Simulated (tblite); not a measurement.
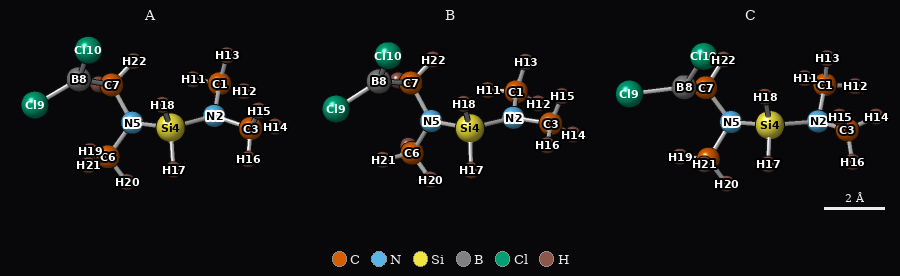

3 geometries from one relaxation of C₄H₁₃BCl₂N₂Si, in shuffled order. The picture is a ball-and-stick view, seen face on.

All numbers below come from tblite, GFN2-xTB geometry optimisation, gas phase. 

### Order the frames from highest to lowest energy.

C, A, B. They are steps 0, 37, 135, at +1.462 eV, +0.075 eV relative to the last. The energy falls by 1.462 eV in 135 geometry steps. The largest move after the best rigid fit is that of an H atom, 1.30 Å. Largest moves by element: H 1.30 Å, Cl 0.55 Å, N 0.55 Å, Si 0.44 Å, C 0.40 Å, B 0.27 Å. Near-neighbour distances that change, for instance: B–Cl 1.859 → 1.719 Å, N–Si 1.790 → 1.720 Å, C–H 1.130 → 1.094 Å, C–N 1.473 → 1.438 Å. Bond angles that change, for instance: Si–N–C 105.2° → 122.8°, C–N–Si 108.5° → 119.6°, C–N–Si 113.7° → 124.5°.

Run time: a run of the GFN2-xTB geometry optimisation behind this (23 atoms in its input) took 1.9 s on one thread of Arm Neoverse V1, with a peak memory of 0.18 GiB. The host was shared, so the time is rough.
